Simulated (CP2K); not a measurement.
**SnHCl2O (SMILES [OH][Sn]([Cl])[Cl]): IPEA1-xTB**

Aim: a single-point energy of SnHCl2O. 

Program for the calculation: CP2K 2026.2.

6 further runs of the same task are left out: 3 that didn't finish, 3 set aside as unsound or not needed.

**1. The structure to begin with**

SnHCl2O has 5 atoms, charge 0, and is taken as a doublet. SMILES: `[OH][Sn]([Cl])[Cl]`. The shape comes from GFN2-xTB, which is rough for such elements, and wasn't checked as a minimum. This is one conformer, not always the lowest.

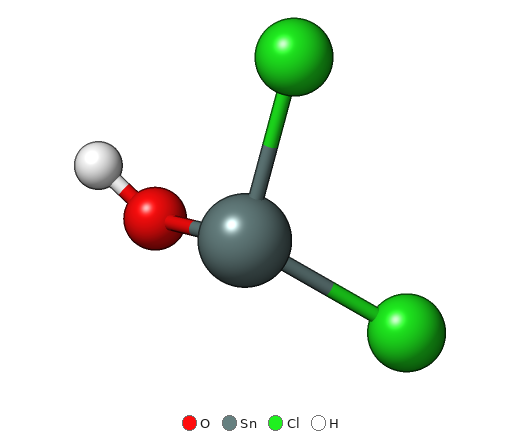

Viewed from a chosen angle; oxygen red, tin teal, chlorine green, hydrogen white.

**2. A single-point energy at IPEA1-xTB**

Contents of molecule.pdb:

```
HETATM    1 O    MOL A   1       0.150   1.413   0.376  1.00  0.00           O
HETATM    2 Sn   MOL A   1       0.613  -0.472  -0.380  1.00  0.00          SN
HETATM    3 Cl   MOL A   1       0.980  -1.797   1.592  1.00  0.00          CL
HETATM    4 Cl   MOL A   1      -1.437  -1.217  -1.443  1.00  0.00          CL
HETATM    5 H    MOL A   1      -0.306   2.072  -0.146  1.00  0.00           H
END
```

Contents of job.inp:

```
&FORCE_EVAL
  METHOD QUICKSTEP
  &DFT
    MULTIPLICITY 2
    UKS T
    &QS
      METHOD XTB
      EPS_DEFAULT 1.0E-10
      &XTB
        GFN_TYPE TBLITE
        &TBLITE
          METHOD IPEA1
        &END TBLITE
        CHECK_ATOMIC_CHARGES F
      &END XTB
    &END QS
    &POISSON
      PERIODIC NONE
      POISSON_SOLVER ANALYTIC
    &END POISSON
    &SCF
      SCF_GUESS ATOMIC
      EPS_SCF 1.0E-07
      MAX_SCF 150
      ADDED_MOS 8
      &DIAGONALIZATION
        ALGORITHM STANDARD
      &END DIAGONALIZATION
      &MIXING
        METHOD DIRECT_P_MIXING
        ALPHA 0.4
      &END MIXING
    &END SCF
    &PRINT
      &MOMENTS
        PERIODIC F
        REFERENCE COM
        MAX_MOMENT 1
      &END MOMENTS
      &MO ON
        ENERGIES T
        OCCUPATION_NUMBERS T
        NDIGITS 6
        &EACH
          QS_SCF 0
        &END EACH
        ADD_LAST NUMERIC
      &END MO
      &HIRSHFELD OFF
      &END HIRSHFELD
    &END PRINT
  &END DFT
  &SUBSYS
    &CELL
      ABC 14.4 15.9 15
      PERIODIC NONE
    &END CELL
    &TOPOLOGY
      COORD_FILE_NAME molecule.pdb
      COORD_FILE_FORMAT PDB
      CONN_FILE_FORMAT OFF
      &CENTER_COORDINATES
      &END CENTER_COORDINATES
    &END TOPOLOGY
  &END SUBSYS
&END FORCE_EVAL

&GLOBAL
  PROJECT job
  RUN_TYPE ENERGY
  PRINT_LEVEL MEDIUM
&END GLOBAL
```

Command:

```console
$ OMP_NUM_THREADS=1 cp2k.psmp -i job.inp > job.out 2>&1
```

Log:

```text
CP2K| version string:                                       CP2K version 2026.2
[...]
 GLOBAL| Method name                                                        CP2K
[...]
 GLOBAL| Run type                                                         ENERGY
[...]
                             - Atoms:                                          5
[...]
                             - Spherical basis functions:                     34
[...]
 Number of electrons:                                                         13
[...]
  *** SCF run converged in    42 steps ***
[...]
  Fermi energy:                                                -0.43788231874666
[...]
 TB_DIPOLE| Moment [Debye]          0.59728253       0.39071052      -1.03111691
 TB_DIPOLE| Derivative [a.u.]       0.00000000       0.00000000       0.00000000
[...]
 ENERGY| Total FORCE_EVAL ( QS ) energy [hartree]            -16.524016733734307
[...]
```

Wall time 0.63 s (1 thread of Arm Neoverse N1, shared host); peak memory 0.14 GiB.

**3. What came out**

Level: IPEA1-xTB.

| quantity | value |
| --- | --- |
| total energy | -16.52402 Eh |
| dipole moment (from atomic charges alone) | 1.25 D |
| HOMO energy (highest over α and β) | -12.06 eV |
| LUMO energy (lowest over α and β) | -11.77 eV |

What this shows: The dipole comes from point charges on the atoms alone, without atomic dipoles, so it is partial.
